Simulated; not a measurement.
**TaH₂BrCl₄O: molecular dynamics (part 1 of 4)**

The run: molecular dynamics of TaH₂BrCl₄O. Method and program: RHF/def2-SVP.

It belongs to a series of runs on one base structure; here: dynamics from the highest image of the converged band.

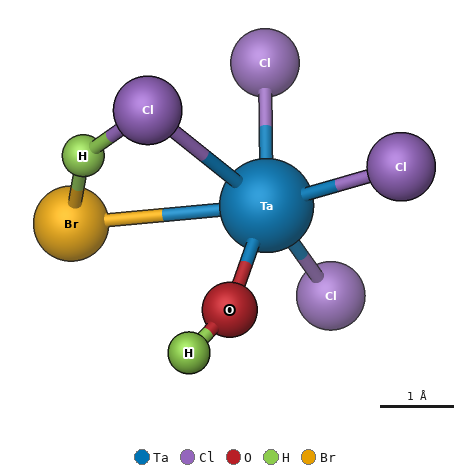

*The starting structure (ball-and-stick view, seen at an oblique angle). Sticks mark near contacts.*

The input:
```yaml
crystal:
  periodic: [false, false, false]
  atoms:
    - { symbol: Ta, position_ang: [-0.252839, -0.193733, 0.220005] }
    - { symbol: Cl, position_ang: [2.290473, 0.4987, -0.042249] }
    - { symbol: Cl, position_ang: [0.089174, 0.328596, 2.48323] }
    - { symbol: O, position_ang: [-0.03403, -0.830403, -1.49677] }
    - { symbol: H, position_ang: [0.360073, -1.278491, -2.229407] }
    - { symbol: Cl, position_ang: [-1.048576, 1.87433, -0.360465] }
    - { symbol: Cl, position_ang: [-2.19628, -1.348851, 0.626345] }
    - { symbol: Br, position_ang: [1.458675, -2.435929, 0.811111] }
    - { symbol: H, position_ang: [2.284831, -1.019419, 0.406199] }
basis:
  gaussian: { orbitals: def2-SVP }
hamiltonian:
  xc: hf
md:
  timestep: 0.5
  n_steps: 200
  ensemble: nve
  temperature: 100.0
  initial_velocities: maxwell_boltzmann
  seed: 4388
```

Launch command:
```bash
dft run input.yaml --threads 4 --pin off --max-ram 5120MiB --backend cpu --events-out ev --progress --plain --runs-dir out
```

What the program printed:
```
Engine: dft, x86_64-unknown-linux-gnu
Functional definition: HF
  exchange = exact_x
  correlation = 0
1616 factors; integrals over basis functions are off by at most 3.4e-4 eV
mean field evaluation 1: about -123590.5659 eV, gradient 5.3e1 eV
mean field evaluation 2: about -123590.7707 eV, gradient 5.3e1 eV
mean field evaluation 4: about -123597.4879 eV, gradient 3.9e0 eV
mean field evaluation 8: about -123597.5573 eV, gradient 5.4e-1 eV
mean field evaluation 16: about -123577.9808 eV, gradient 5.2e1 eV
mean field -123597.55966147 eV, -4542.1265401242 hartree, gradient 1.7e-5 eV, S^2 0.000000; 0 other end points of the search recorded, 0 dependent functions left out
the calculation of the forces begins
reference -123597.55966147 eV, -4542.1265401242 hartree; 63, 63 occupied and 97, 97 virtual orbitals, 1616 factors
md step     0: t =     0.00 fs  T =   100.0 K  F+E_penalty+E_count = -123597.55966147 eV  E_kin = 0.090482 eV  conserved = -123597.46917947 eV  (45 SCF iters)
these checks for a lower state are left out or cut short: starts, cluster_reference, orbital_swaps, neighbouring_geometries, increment
1616 factors; integrals over basis functions are off by at most 3.5e-4 eV
mean field -123597.55883576 eV, -4542.1265097799 hartree, gradient 1.6e-5 eV, S^2 0.000000; 0 other end points of the search recorded, 0 dependent functions left out
the calculation of the forces begins
reference -123597.55883576 eV, -4542.1265097799 hartree; 63, 63 occupied and 97, 97 virtual orbitals, 1616 factors
md step     1: t =     0.50 fs  T =    99.1 K  F+E_penalty+E_count = -123597.55883576 eV  E_kin = 0.089673 eV  conserved = -123597.46916254 eV  (41 SCF iters)
[... from here on the SCF iterations and repeated set-up lines of each step are left out, up to the last step ...]
md step     2: t =     1.00 fs  T =    96.9 K  F+E_penalty+E_count = -123597.55679575 eV  E_kin = 0.087686 eV  conserved = -123597.46910927 eV  (41 SCF iters)
md step     3: t =     1.50 fs  T =    94.3 K  F+E_penalty+E_count = -123597.55439030 eV  E_kin = 0.085339 eV  conserved = -123597.46905132 eV  (41 SCF iters)
md step     4: t =     2.00 fs  T =    92.3 K  F+E_penalty+E_count = -123597.55253780 eV  E_kin = 0.083518 eV  conserved = -123597.46901990 eV  (42 SCF iters)
md step     5: t =     2.50 fs  T =    91.4 K  F+E_penalty+E_count = -123597.55173613 eV  E_kin = 0.082705 eV  conserved = -123597.46903097 eV  (41 SCF iters)
md step     6: t =     3.00 fs  T =    91.4 K  F+E_penalty+E_count = -123597.55181065 eV  E_kin = 0.082732 eV  conserved = -123597.46907864 eV  (41 SCF iters)
md step     7: t =     3.50 fs  T =    91.6 K  F+E_penalty+E_count = -123597.55200803 eV  E_kin = 0.082870 eV  conserved = -123597.46913757 eV  (41 SCF iters)
md step     8: t =     4.00 fs  T =    90.9 K  F+E_penalty+E_count = -123597.55139681 eV  E_kin = 0.082223 eV  conserved = -123597.46917396 eV  (41 SCF iters)
md step     9: t =     4.50 fs  T =    88.7 K  F+E_penalty+E_count = -123597.54939428 eV  E_kin = 0.080231 eV  conserved = -123597.46916308 eV  (41 SCF iters)
md step    10: t =     5.00 fs  T =    85.1 K  F+E_penalty+E_count = -123597.54614137 eV  E_kin = 0.077034 eV  conserved = -123597.46910784 eV  (41 SCF iters)
md step    11: t =     5.50 fs  T =    81.1 K  F+E_penalty+E_count = -123597.54246315 eV  E_kin = 0.073423 eV  conserved = -123597.46903994 eV  (41 SCF iters)
md step    12: t =     6.00 fs  T =    77.8 K  F+E_penalty+E_count = -123597.53938111 eV  E_kin = 0.070379 eV  conserved = -123597.46900251 eV  (41 SCF iters)
md step    13: t =     6.50 fs  T =    75.6 K  F+E_penalty+E_count = -123597.53745907 eV  E_kin = 0.068439 eV  conserved = -123597.46901965 eV  (41 SCF iters)
md step    14: t =     7.00 fs  T =    74.5 K  F+E_penalty+E_count = -123597.53644293 eV  E_kin = 0.067365 eV  conserved = -123597.46907748 eV  (41 SCF iters)
md step    15: t =     7.50 fs  T =    73.3 K  F+E_penalty+E_count = -123597.53546609 eV  E_kin = 0.066331 eV  conserved = -123597.46913534 eV  (41 SCF iters)
md step    16: t =     8.00 fs  T =    71.3 K  F+E_penalty+E_count = -123597.53365886 eV  E_kin = 0.064503 eV  conserved = -123597.46915547 eV  (41 SCF iters)
md step    17: t =     8.50 fs  T =    68.1 K  F+E_penalty+E_count = -123597.53071898 eV  E_kin = 0.061591 eV  conserved = -123597.46912785 eV  (41 SCF iters)
md step    18: t =     9.00 fs  T =    64.1 K  F+E_penalty+E_count = -123597.52707908 eV  E_kin = 0.058009 eV  conserved = -123597.46907053 eV  (42 SCF iters)
md step    19: t =     9.50 fs  T =    60.4 K  F+E_penalty+E_count = -123597.52363219 eV  E_kin = 0.054616 eV  conserved = -123597.46901621 eV  (30 SCF iters)
md step    20: t =    10.00 fs  T =    57.7 K  F+E_penalty+E_count = -123597.52122610 eV  E_kin = 0.052233 eV  conserved = -123597.46899350 eV  (31 SCF iters)
md step    21: t =    10.50 fs  T =    56.6 K  F+E_penalty+E_count = -123597.52021580 eV  E_kin = 0.051202 eV  conserved = -123597.46901391 eV  (31 SCF iters)
md step    22: t =    11.00 fs  T =    56.6 K  F+E_penalty+E_count = -123597.52028456 eV  E_kin = 0.051218 eV  conserved = -123597.46906654 eV  (41 SCF iters)
md step    23: t =    11.50 fs  T =    56.9 K  F+E_penalty+E_count = -123597.52061247 eV  E_kin = 0.051489 eV  conserved = -123597.46912351 eV  (42 SCF iters)
md step    24: t =    12.00 fs  T =    56.6 K  F+E_penalty+E_count = -123597.52031917 eV  E_kin = 0.051168 eV  conserved = -123597.46915156 eV  (42 SCF iters)
md step    25: t =    12.50 fs  T =    55.1 K  F+E_penalty+E_count = -123597.51897805 eV  E_kin = 0.049847 eV  conserved = -123597.46913085 eV  (42 SCF iters)
md step    26: t =    13.00 fs  T =    52.9 K  F+E_penalty+E_count = -123597.51691372 eV  E_kin = 0.047843 eV  conserved = -123597.46907035 eV  (42 SCF iters)
md step    27: t =    13.50 fs  T =    50.9 K  F+E_penalty+E_count = -123597.51505604 eV  E_kin = 0.046050 eV  conserved = -123597.46900650 eV  (42 SCF iters)
md step    28: t =    14.00 fs  T =    50.2 K  F+E_penalty+E_count = -123597.51437911 eV  E_kin = 0.045398 eV  conserved = -123597.46898124 eV  (42 SCF iters)
md step    29: t =    14.50 fs  T =    51.1 K  F+E_penalty+E_count = -123597.51526842 eV  E_kin = 0.046257 eV  conserved = -123597.46901104 eV  (42 SCF iters)
md step    30: t =    15.00 fs  T =    53.3 K  F+E_penalty+E_count = -123597.51727162 eV  E_kin = 0.048197 eV  conserved = -123597.46907446 eV  (42 SCF iters)
md step    31: t =    15.50 fs  T =    55.6 K  F+E_penalty+E_count = -123597.51942042 eV  E_kin = 0.050292 eV  conserved = -123597.46912851 eV  (42 SCF iters)
md step    32: t =    16.00 fs  T =    57.2 K  F+E_penalty+E_count = -123597.52088048 eV  E_kin = 0.051741 eV  conserved = -123597.46913975 eV  (41 SCF iters)
md step    33: t =    16.50 fs  T =    57.9 K  F+E_penalty+E_count = -123597.52146865 eV  E_kin = 0.052365 eV  conserved = -123597.46910354 eV  (41 SCF iters)
md step    34: t =    17.00 fs  T =    58.2 K  F+E_penalty+E_count = -123597.52173309 eV  E_kin = 0.052691 eV  conserved = -123597.46904236 eV  (42 SCF iters)
md step    35: t =    17.50 fs  T =    59.3 K  F+E_penalty+E_count = -123597.52261378 eV  E_kin = 0.053624 eV  conserved = -123597.46898994 eV  (43 SCF iters)
md step    36: t =    18.00 fs  T =    61.8 K  F+E_penalty+E_count = -123597.52492608 eV  E_kin = 0.055954 eV  conserved = -123597.46897224 eV  (42 SCF iters)
md step    37: t =    18.50 fs  T =    66.3 K  F+E_penalty+E_count = -123597.52895112 eV  E_kin = 0.059954 eV  conserved = -123597.46899677 eV  (42 SCF iters)
md step    38: t =    19.00 fs  T =    72.1 K  F+E_penalty+E_count = -123597.53431681 eV  E_kin = 0.065267 eV  conserved = -123597.46904953 eV  (43 SCF iters)
md step    39: t =    19.50 fs  T =    78.6 K  F+E_penalty+E_count = -123597.54021832 eV  E_kin = 0.071117 eV  conserved = -123597.46910160 eV  (43 SCF iters)
md step    40: t =    20.00 fs  T =    84.8 K  F+E_penalty+E_count = -123597.54587729 eV  E_kin = 0.076756 eV  conserved = -123597.46912157 eV  (43 SCF iters)
md step    41: t =    20.50 fs  T =    90.5 K  F+E_penalty+E_count = -123597.55101887 eV  E_kin = 0.081922 eV  conserved = -123597.46909676 eV  (43 SCF iters)
md step    42: t =    21.00 fs  T =    96.2 K  F+E_penalty+E_count = -123597.55606902 eV  E_kin = 0.087026 eV  conserved = -123597.46904347 eV  (40 SCF iters)
md step    43: t =    21.50 fs  T =   102.7 K  F+E_penalty+E_count = -123597.56189294 eV  E_kin = 0.092890 eV  conserved = -123597.46900309 eV  (42 SCF iters)
md step    44: t =    22.00 fs  T =   110.7 K  F+E_penalty+E_count = -123597.56916386 eV  E_kin = 0.100148 eV  conserved = -123597.46901609 eV  (42 SCF iters)
md step    45: t =    22.50 fs  T =   120.1 K  F+E_penalty+E_count = -123597.57775947 eV  E_kin = 0.108668 eV  conserved = -123597.46909162 eV  (42 SCF iters)
md step    46: t =    23.00 fs  T =   129.8 K  F+E_penalty+E_count = -123597.58662772 eV  E_kin = 0.117428 eV  conserved = -123597.46920012 eV  (41 SCF iters)
md step    47: t =    23.50 fs  T =   138.1 K  F+E_penalty+E_count = -123597.59423874 eV  E_kin = 0.124946 eV  conserved = -123597.46929298 eV  (41 SCF iters)
md step    48: t =    24.00 fs  T =   143.7 K  F+E_penalty+E_count = -123597.59932566 eV  E_kin = 0.129994 eV  conserved = -123597.46933153 eV  (41 SCF iters)
md step    49: t =    24.50 fs  T =   146.1 K  F+E_penalty+E_count = -123597.60146861 eV  E_kin = 0.132163 eV  conserved = -123597.46930545 eV  (41 SCF iters)
md step    50: t =    25.00 fs  T =   145.9 K  F+E_penalty+E_count = -123597.60125550 eV  E_kin = 0.132027 eV  conserved = -123597.46922890 eV  (42 SCF iters)
md step    51: t =    25.50 fs  T =   144.7 K  F+E_penalty+E_count = -123597.60005059 eV  E_kin = 0.130922 eV  conserved = -123597.46912838 eV  (42 SCF iters)
md step    52: t =    26.00 fs  T =   144.3 K  F+E_penalty+E_count = -123597.59955478 eV  E_kin = 0.130522 eV  conserved = -123597.46903318 eV  (41 SCF iters)
md step    53: t =    26.50 fs  T =   146.3 K  F+E_penalty+E_count = -123597.60133350 eV  E_kin = 0.132366 eV  conserved = -123597.46896755 eV  (41 SCF iters)
md step    54: t =    27.00 fs  T =   152.0 K  F+E_penalty+E_count = -123597.60643550 eV  E_kin = 0.137489 eV  conserved = -123597.46894654 eV  (41 SCF iters)
md step    55: t =    27.50 fs  T =   161.6 K  F+E_penalty+E_count = -123597.61518192 eV  E_kin = 0.146211 eV  conserved = -123597.46897132 eV  (41 SCF iters)
md step    56: t =    28.00 fs  T =   174.8 K  F+E_penalty+E_count = -123597.62717912 eV  E_kin = 0.158149 eV  conserved = -123597.46902980 eV  (41 SCF iters)
md step    57: t =    28.50 fs  T =   190.6 K  F+E_penalty+E_count = -123597.64152565 eV  E_kin = 0.172420 eV  conserved = -123597.46910534 eV  (41 SCF iters)
md step    58: t =    29.00 fs  T =   207.6 K  F+E_penalty+E_count = -123597.65706807 eV  E_kin = 0.187879 eV  conserved = -123597.46918899 eV  (42 SCF iters)
md step    59: t =    29.50 fs  T =   224.6 K  F+E_penalty+E_count = -123597.67252800 eV  E_kin = 0.203245 eV  conserved = -123597.46928256 eV  (41 SCF iters)
md step    60: t =    30.00 fs  T =   239.9 K  F+E_penalty+E_count = -123597.68647524 eV  E_kin = 0.217090 eV  conserved = -123597.46938512 eV  (42 SCF iters)
md step    61: t =    30.50 fs  T =   251.8 K  F+E_penalty+E_count = -123597.69735204 eV  E_kin = 0.227875 eV  conserved = -123597.46947739 eV  (42 SCF iters)
md step    62: t =    31.00 fs  T =   258.9 K  F+E_penalty+E_count = -123597.70377940 eV  E_kin = 0.234257 eV  conserved = -123597.46952198 eV  (41 SCF iters)
md step    63: t =    31.50 fs  T =   260.4 K  F+E_penalty+E_count = -123597.70512094 eV  E_kin = 0.235633 eV  conserved = -123597.46948750 eV  (42 SCF iters)
md step    64: t =    32.00 fs  T =   257.1 K  F+E_penalty+E_count = -123597.70196997 eV  E_kin = 0.232600 eV  conserved = -123597.46936993 eV  (42 SCF iters)
md step    65: t =    32.50 fs  T =   250.9 K  F+E_penalty+E_count = -123597.69621529 eV  E_kin = 0.227017 eV  conserved = -123597.46919847 eV  (42 SCF iters)
md step    66: t =    33.00 fs  T =   244.9 K  F+E_penalty+E_count = -123597.69058926 eV  E_kin = 0.221566 eV  conserved = -123597.46902288 eV  (41 SCF iters)
md step    67: t =    33.50 fs  T =   242.0 K  F+E_penalty+E_count = -123597.68788903 eV  E_kin = 0.218996 eV  conserved = -123597.46889338 eV  (41 SCF iters)
md step    68: t =    34.00 fs  T =   244.6 K  F+E_penalty+E_count = -123597.69018475 eV  E_kin = 0.221341 eV  conserved = -123597.46884366 eV  (41 SCF iters)
md step    69: t =    34.50 fs  T =   253.5 K  F+E_penalty+E_count = -123597.69828452 eV  E_kin = 0.229402 eV  conserved = -123597.46888237 eV  (41 SCF iters)
md step    70: t =    35.00 fs  T =   268.1 K  F+E_penalty+E_count = -123597.71159824 eV  E_kin = 0.242605 eV  conserved = -123597.46899282 eV  (41 SCF iters)
md step    71: t =    35.50 fs  T =   286.5 K  F+E_penalty+E_count = -123597.72840488 eV  E_kin = 0.259263 eV  conserved = -123597.46914152 eV  (41 SCF iters)
md step    72: t =    36.00 fs  T =   306.2 K  F+E_penalty+E_count = -123597.74639038 eV  E_kin = 0.277099 eV  conserved = -123597.46929156 eV  (41 SCF iters)
md step    73: t =    36.50 fs  T =   324.7 K  F+E_penalty+E_count = -123597.76322850 eV  E_kin = 0.293810 eV  conserved = -123597.46941834 eV  (41 SCF iters)
md step    74: t =    37.00 fs  T =   339.8 K  F+E_penalty+E_count = -123597.77696952 eV  E_kin = 0.307455 eV  conserved = -123597.46951456 eV  (41 SCF iters)
md step    75: t =    37.50 fs  T =   349.9 K  F+E_penalty+E_count = -123597.78616776 eV  E_kin = 0.316591 eV  conserved = -123597.46957708 eV  (41 SCF iters)
md step    76: t =    38.00 fs  T =   354.0 K  F+E_penalty+E_count = -123597.78993695 eV  E_kin = 0.320348 eV  conserved = -123597.46958864 eV  (41 SCF iters)
md step    77: t =    38.50 fs  T =   352.2 K  F+E_penalty+E_count = -123597.78820809 eV  E_kin = 0.318692 eV  conserved = -123597.46951578 eV  (41 SCF iters)
md step    78: t =    39.00 fs  T =   345.8 K  F+E_penalty+E_count = -123597.78219798 eV  E_kin = 0.312858 eV  conserved = -123597.46934005 eV  (41 SCF iters)
md step    79: t =    39.50 fs  T =   337.7 K  F+E_penalty+E_count = -123597.77468181 eV  E_kin = 0.305549 eV  conserved = -123597.46913317 eV  (42 SCF iters)
md step    80: t =    40.00 fs  T =   332.0 K  F+E_penalty+E_count = -123597.76930536 eV  E_kin = 0.300393 eV  conserved = -123597.46891263 eV  (41 SCF iters)
md step    81: t =    40.50 fs  T =   332.3 K  F+E_penalty+E_count = -123597.76944672 eV  E_kin = 0.300629 eV  conserved = -123597.46881746 eV  (41 SCF iters)
md step    82: t =    41.00 fs  T =   340.0 K  F+E_penalty+E_count = -123597.77655354 eV  E_kin = 0.307655 eV  conserved = -123597.46889827 eV  (41 SCF iters)
md step    83: t =    41.50 fs  T =   354.0 K  F+E_penalty+E_count = -123597.78941593 eV  E_kin = 0.320293 eV  conserved = -123597.46912290 eV  (41 SCF iters)
md step    84: t =    42.00 fs  T =   370.5 K  F+E_penalty+E_count = -123597.80460782 eV  E_kin = 0.335206 eV  conserved = -123597.46940133 eV  (41 SCF iters)
md step    85: t =    42.50 fs  T =   384.8 K  F+E_penalty+E_count = -123597.81783232 eV  E_kin = 0.348201 eV  conserved = -123597.46963150 eV  (41 SCF iters)
md step    86: t =    43.00 fs  T =   393.2 K  F+E_penalty+E_count = -123597.82548127 eV  E_kin = 0.355741 eV  conserved = -123597.46974053 eV  (41 SCF iters)
md step    87: t =    43.50 fs  T =   393.6 K  F+E_penalty+E_count = -123597.82580285 eV  E_kin = 0.356098 eV  conserved = -123597.46970513 eV  (41 SCF iters)
md step    88: t =    44.00 fs  T =   386.6 K  F+E_penalty+E_count = -123597.81936441 eV  E_kin = 0.349832 eV  conserved = -123597.46953200 eV  (41 SCF iters)
md step    89: t =    44.50 fs  T =   375.3 K  F+E_penalty+E_count = -123597.80884180 eV  E_kin = 0.339559 eV  conserved = -123597.46928288 eV  (41 SCF iters)
md step    90: t =    45.00 fs  T =   363.7 K  F+E_penalty+E_count = -123597.79811798 eV  E_kin = 0.329079 eV  conserved = -123597.46903862 eV  (41 SCF iters)
md step    91: t =    45.50 fs  T =   356.0 K  F+E_penalty+E_count = -123597.79102063 eV  E_kin = 0.322146 eV  conserved = -123597.46887478 eV  (41 SCF iters)
md step    92: t =    46.00 fs  T =   355.1 K  F+E_penalty+E_count = -123597.79013583 eV  E_kin = 0.321306 eV  conserved = -123597.46883032 eV  (41 SCF iters)
md step    93: t =    46.50 fs  T =   361.7 K  F+E_penalty+E_count = -123597.79617575 eV  E_kin = 0.327305 eV  conserved = -123597.46887079 eV  (41 SCF iters)
md step    94: t =    47.00 fs  T =   374.9 K  F+E_penalty+E_count = -123597.80823064 eV  E_kin = 0.339234 eV  conserved = -123597.46899681 eV  (41 SCF iters)
md step    95: t =    47.50 fs  T =   392.5 K  F+E_penalty+E_count = -123597.82429728 eV  E_kin = 0.355154 eV  conserved = -123597.46914373 eV  (41 SCF iters)
md step    96: t =    48.00 fs  T =   412.0 K  F+E_penalty+E_count = -123597.84204174 eV  E_kin = 0.372753 eV  conserved = -123597.46928883 eV  (41 SCF iters)
md step    97: t =    48.50 fs  T =   430.7 K  F+E_penalty+E_count = -123597.85918470 eV  E_kin = 0.389738 eV  conserved = -123597.46944657 eV  (41 SCF iters)
md step    98: t =    49.00 fs  T =   446.5 K  F+E_penalty+E_count = -123597.87356531 eV  E_kin = 0.403999 eV  conserved = -123597.46956672 eV  (41 SCF iters)
md step    99: t =    49.50 fs  T =   457.3 K  F+E_penalty+E_count = -123597.88343277 eV  E_kin = 0.413789 eV  conserved = -123597.46964402 eV  (41 SCF iters)
md step   100: t =    50.00 fs  T =   462.1 K  F+E_penalty+E_count = -123597.88775618 eV  E_kin = 0.418117 eV  conserved = -123597.46963927 eV  (41 SCF iters)
md step   101: t =    50.50 fs  T =   461.2 K  F+E_penalty+E_count = -123597.88681778 eV  E_kin = 0.417297 eV  conserved = -123597.46952042 eV  (41 SCF iters)
md step   102: t =    51.00 fs  T =   456.8 K  F+E_penalty+E_count = -123597.88265179 eV  E_kin = 0.413358 eV  conserved = -123597.46929396 eV  (41 SCF iters)
md step   103: t =    51.50 fs  T =   453.0 K  F+E_penalty+E_count = -123597.87890576 eV  E_kin = 0.409885 eV  conserved = -123597.46902084 eV  (41 SCF iters)
md step   104: t =    52.00 fs  T =   454.3 K  F+E_penalty+E_count = -123597.87987560 eV  E_kin = 0.411071 eV  conserved = -123597.46880480 eV  (41 SCF iters)
md step   105: t =    52.50 fs  T =   464.4 K  F+E_penalty+E_count = -123597.88891982 eV  E_kin = 0.420175 eV  conserved = -123597.46874500 eV  (41 SCF iters)
md step   106: t =    53.00 fs  T =   484.2 K  F+E_penalty+E_count = -123597.90695354 eV  E_kin = 0.438072 eV  conserved = -123597.46888163 eV  (41 SCF iters)
```

Run time: the run behind this (9 atoms in its input) took 7.5 min of wall time on 4 threads of Intel Xeon 6975P-C (Granite Rapids), with a peak memory of 0.63 GiB. The host was shared with other jobs. The program was a development build.
